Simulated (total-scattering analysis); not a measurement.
# Amorphous Al₂O₃: neighbours and angles

The sample is amorphous Al₂O₃ at 300 K, 65 atoms in a periodic box. The method: ab initio molecular dynamics, DFT, PBE, plane waves, PAW, Langevin thermostat, no spin, fixed volume, run in the unnamed code. The density is 3.05 g/cm³, the mean pressure −0.9 GPa. All curves are averages over 1.7 ps. That is long enough for bond lengths and angles, too short for slow changes of the network. How it was made: atoms packed at random with minimum distances, then run at 3200, 1980 and 1060 K in turn at this level with a cheaper basis. A quench of picoseconds leaves more of the melt's disorder than a real glass has.

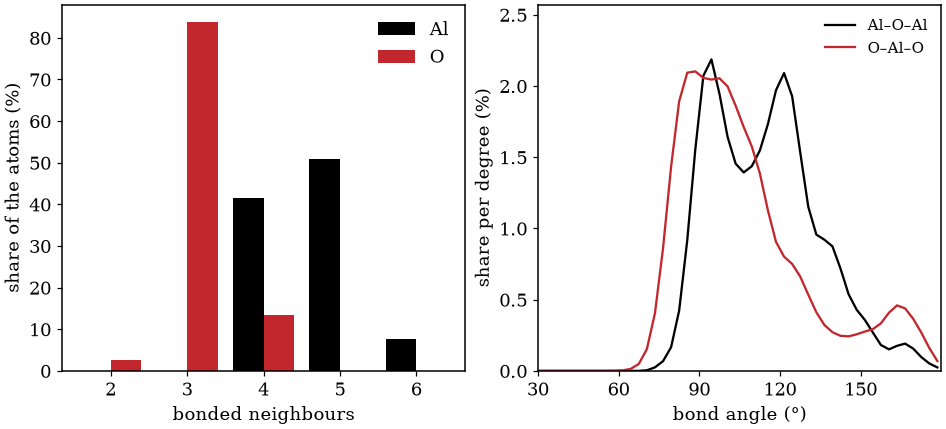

Two atoms count as bonded up to 2.40 Å for Al–O, the first minimum of their pair function; no other pairs are counted. 51 % of the Al atoms have five neighbours (4.66 on average). 84 % of the O atoms have three neighbours (3.11 on average). Four in five Al–O–Al angles lie between 89° and 139°. The O–Al–O angle is most common between 82° and 104°.

Values given without a source come from calculations.

The run (unnamed code, dynamics of 1500 steps, PBE, Al2O3, 65 atoms, k-mesh 1×1×1, cutoff 420 eV) took 4.8 min on 1 × NVIDIA GB200 (shared by up to 3 runs) with 16 threads of Arm Neoverse V2, shared host.
